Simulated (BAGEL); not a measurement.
# [AlH4]− (SMILES [AlH4-]) at RI-MP2/def2-TZVPPD (density fitting with qzvpp-jkfit)

Aim: the energy change on altering one bond length of [AlH4]− at RI-MP2/def2-TZVPPD (density fitting with qzvpp-jkfit), from 2 runs. 

Program for the calculation: BAGEL 1.2.2.

## 1. The structure to begin with

[AlH4]−: 5 atoms, total charge -1, spin state singlet. As SMILES, `[AlH4-]`. Geometry: a GFN2-xTB relaxation, a rough one for these elements and not checked as a minimum.

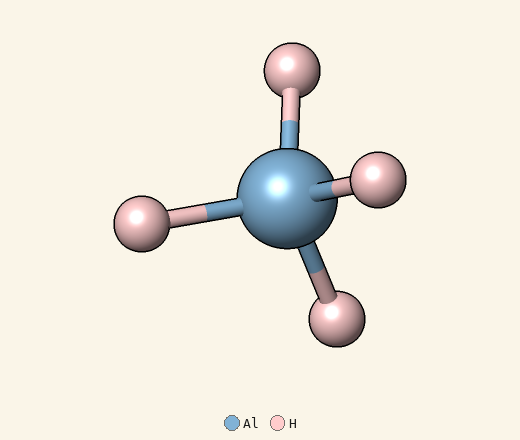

Viewed from a chosen angle; aluminium light blue, hydrogen pink.

## 2. A single-point energy at RI-MP2/def2-TZVPPD (density fitting with qzvpp-jkfit)

Input file input.json:

```json
{ "bagel": [

{
  "title": "molecule",
  "basis": "def2-tzvppd.json",
  "df_basis": "qzvpp-jkfit",
  "angstrom": true,
  "geometry": [
    { "atom": "Al", "xyz": [      -0.000020,       0.000060,      -0.001080 ] },
    { "atom": "H", "xyz": [       1.443510,      -0.504270,       0.556410 ] },
    { "atom": "H", "xyz": [      -1.182970,      -0.604500,       0.939130 ] },
    { "atom": "H", "xyz": [      -0.203840,      -0.517130,      -1.530710 ] },
    { "atom": "H", "xyz": [      -0.056670,       1.625850,       0.036250 ] }
  ]
},

{ "title": "hf", "charge": -1 },

{ "title": "mp2", "charge": -1, "ncore": 5 }

]}
```

The basis set def2-TZVPPD is read from a file made from the Basis Set Exchange's data (not shown).

Run with:

```sh
$ BAGEL_NUM_THREADS=1 BAGEL input.json > input.out
```

The program printed:

```text
* using 1 threads per process

  ===============================================================
  ===============================================================

  *** Geometry ***

  { "atom" : "Al", "xyz" : [     -0.000038,      0.000113,     -0.002041 ] },
  { "atom" : "H", "xyz" : [      2.727839,     -0.952932,      1.051463 ] },
  { "atom" : "H", "xyz" : [     -2.235489,     -1.142339,      1.774698 ] },
  { "atom" : "H", "xyz" : [     -0.385202,     -0.977234,     -2.892623 ] },
  { "atom" : "H", "xyz" : [     -0.107091,      3.072411,      0.068503 ] },

  Number of auxiliary basis functions:      200

  Since a DF basis is specified, we compute 2- and 3-index integrals:
    o Being stored without compression. Storage requirement is 0.022 GB

  Number of basis functions:      116
  Number of electrons      :       17

    * METHOD: MOLECULE                             0.05

  *** RHF ***

  === Nuclear Repulsion ===
    18.1028843584

      * DIIS with orbital gradients will be used.

  === RHF iteration (def2-tzvppd.json) ===
      0       -244.21216082          0.00869262           0.01
      1       -244.24339234          0.00215543           0.01
      2       -244.24564814          0.00039376           0.01
      3       -244.24573692          0.00007367           0.01
      4       -244.24573990          0.00001893           0.01
      5       -244.24574012          0.00000168           0.01
      6       -244.24574012          0.00000030           0.01
      7       -244.24574012          0.00000002           0.01
      8       -244.24574012          0.00000000           0.01
    * SCF iteration converged.

    * Permanent dipole moment:
           (    0.000098,    -0.000406,     0.003857) a.u.

    * METHOD: HF                                   0.17

  *** RHF ***

  === Nuclear Repulsion ===
    18.1028843584

      * DIIS with orbital gradients will be used.

  === RHF iteration (def2-tzvppd.json) ===
      0       -244.24574012          0.00000000           0.01
    * SCF iteration converged.

    * Permanent dipole moment:
           (    0.000098,    -0.000406,     0.003857) a.u.

  === DF-MP2 calculation ===

    * freezing 5 orbitals
    * 3-index integral transformation done
    * assembly done

      MP2 correlation energy:   -0.1284846985      0.01

      MP2 total energy:       -244.3742248199

    * METHOD: MP2                                  0.04

  ===============================================================
```

It took 0.42 s on 1 thread of Arm Neoverse V2, shared host.

## 3. The distorted shape at the same level

Input file job.json:

```json
{ "bagel" : [

{
  "title" : "molecule",
  "basis" : "def2-tzvppd.json",
  "df_basis" : "qzvpp-jkfit",
  "angstrom" : true,
  "geometry" : [
    { "atom" : "Al", "xyz" : [       0.028305,      -0.812828,      -0.019745 ] },
    { "atom" : "H", "xyz" : [       1.471835,      -1.317158,       0.537745 ] },
    { "atom" : "H", "xyz" : [      -1.154645,      -1.417388,       0.920465 ] },
    { "atom" : "H", "xyz" : [      -0.175515,      -1.330018,      -1.549375 ] },
    { "atom" : "H", "xyz" : [      -0.056670,       1.625850,       0.036250 ] }
  ]
},

{ "title" : "hf", "charge" : -1 },

{ "title" : "mp2", "charge" : -1, "ncore" : 5 }

]}
```

The basis set def2-TZVPPD is read from a file made from the Basis Set Exchange's data (not shown).

Run with:

```sh
$ BAGEL_NUM_THREADS=1 BAGEL job.json > job.out
```

The program printed:

```text
* using 1 threads per process

  ===============================================================
  ===============================================================

  *** Geometry ***

  { "atom" : "Al", "xyz" : [      0.053489,     -1.536022,     -0.037313 ] },
  { "atom" : "H", "xyz" : [      2.781365,     -2.489068,      1.016191 ] },
  { "atom" : "H", "xyz" : [     -2.181963,     -2.678475,      1.739427 ] },
  { "atom" : "H", "xyz" : [     -0.331675,     -2.513370,     -2.927894 ] },
  { "atom" : "H", "xyz" : [     -0.107091,      3.072411,      0.068503 ] },

  Number of auxiliary basis functions:      200

  Since a DF basis is specified, we compute 2- and 3-index integrals:
    o Being stored without compression. Storage requirement is 0.022 GB

  Number of basis functions:      116
  Number of electrons      :       17

    * METHOD: MOLECULE                             0.05

  *** RHF ***

  === Nuclear Repulsion ===
    16.5694933752

      * DIIS with orbital gradients will be used.

  === RHF iteration (def2-tzvppd.json) ===
      0       -244.17157826          0.00717969           0.01
      1       -244.19733883          0.00191044           0.01
      2       -244.19957407          0.00023974           0.01
      3       -244.19962230          0.00003945           0.01
      4       -244.19962417          0.00001002           0.01
      5       -244.19962430          0.00000251           0.01
      6       -244.19962432          0.00000064           0.01
      7       -244.19962432          0.00000010           0.01
      8       -244.19962432          0.00000001           0.01
      9       -244.19962432          0.00000000           0.01
    * SCF iteration converged.

    * Permanent dipole moment:
           (   -0.047753,     1.371212,     0.034640) a.u.

    * METHOD: HF                                   0.19

  *** RHF ***

  === Nuclear Repulsion ===
    16.5694933752

      * DIIS with orbital gradients will be used.

  === RHF iteration (def2-tzvppd.json) ===
      0       -244.19962432          0.00000000           0.01
    * SCF iteration converged.

    * Permanent dipole moment:
           (   -0.047753,     1.371212,     0.034640) a.u.

  === DF-MP2 calculation ===

    * freezing 5 orbitals
    * 3-index integral transformation done
    * assembly done

      MP2 correlation energy:   -0.1267179665      0.01

      MP2 total energy:       -244.3263422857

    * METHOD: MP2                                  0.04

  ===============================================================
```

It took 0.44 s on 1 thread of Arm Neoverse V2, shared host.

## 4. What came out

Level: RI-MP2/def2-TZVPPD (density fitting with qzvpp-jkfit), 5 core orbitals frozen.

```
                                                          quantity          value
                                         first shape: total energy  -244.37422 Eh
          first shape: correlation energy (5 core orbitals frozen)     -128.5 mEh
                                     distorted shape: total energy  -244.32634 Eh
      distorted shape: correlation energy (5 core orbitals frozen)     -126.7 mEh
energy change with the Al1–H5 bond stretched from 1.627 to 2.441 Å       1.303 eV
```

With the Al1–H5 bond stretched from 1.627 to 2.441 Å the energy rises by 1.30 eV (126 kJ/mol). The first shape isn't relaxed at this level, so the change isn't measured from a minimum.
